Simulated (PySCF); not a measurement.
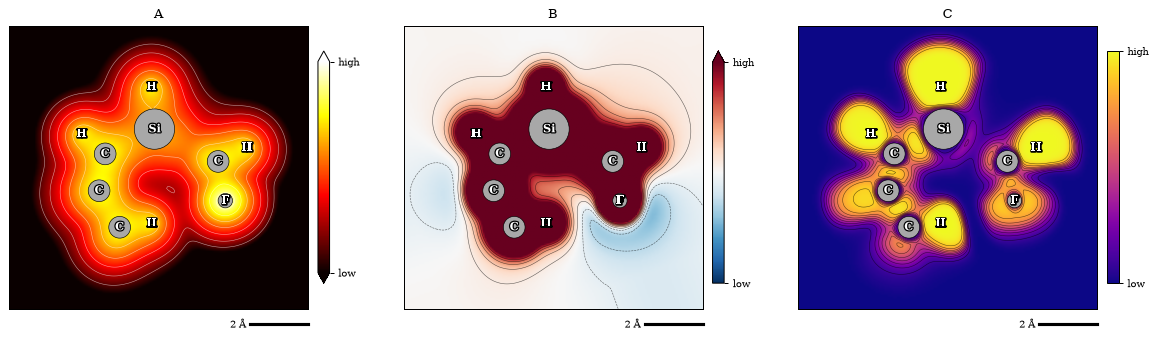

C$_{6}$H$_{10}$FSi (doublet): 3 fields on the plane of atoms Si4, C3 and H12, with unlabelled colour scales. Grey discs cover the atomic cores.

Geometry: GFN2-xTB.

The calculation used PySCF, UKS B3LYP, pcH-1 on C F H Si, non-relativistic, mean-field spin-orbit, GIAO.

Input file:

```
{"job": {"kind": "epr", "basis": "pcH-1"}, "charge": 0, "multiplicity": 2}
C      2.094801    -1.372895     0.241558
C      2.335019     0.060921     0.284270
C      1.707177     1.192681     0.234608
Si    -0.182185     1.424654     0.037302
C     -1.039210     0.338110    -1.289721
C     -1.865566    -0.375838    -0.210973
F     -1.639902    -1.739830    -0.220117
C     -1.320739     0.276208     1.067670
H      2.479006    -1.840149     1.149012
H      1.029491    -1.612921     0.152409
H      2.618544    -1.810908    -0.608893
H      2.247702     2.127524     0.300623
H     -0.564224     2.839317     0.032118
H     -1.653540     0.835220    -2.035385
H     -0.393885    -0.364520    -1.811471
H     -2.945866    -0.255940    -0.336519
H     -2.097848     0.741066     1.668025
H     -0.817532    -0.456383     1.693837
```

Run with:

```sh
OMP_NUM_THREADS=1 python probes_run.py task.json out
```

**Which field does each panel show? The fields are: electron density, electron localisation function and electrostatic potential.**

Panel A: electron density. Panel B: electrostatic potential (strongly positive close to the atoms, with negative regions outside electron-rich atoms). Panel C: electron localisation function. From the grid: C–C (1.30 Å): ρ at the midpoint is about 2.4 e/Å³; the ELF peaks at about 0.90 between the atoms (a multiple bond). C–F (1.38 Å): ρ is about 2 e/Å³ halfway, with its minimum of 1.6 e/Å³ about 0.5 Å from C; the ELF peaks at about 0.85 between the atoms; a shared but strongly polarised pair.

The PySCF run behind this (18 atoms in its input) took 2.2 min on one thread of Arm Neoverse V2, with a peak memory of 0.98 GiB. The host was shared, so the time is rough.
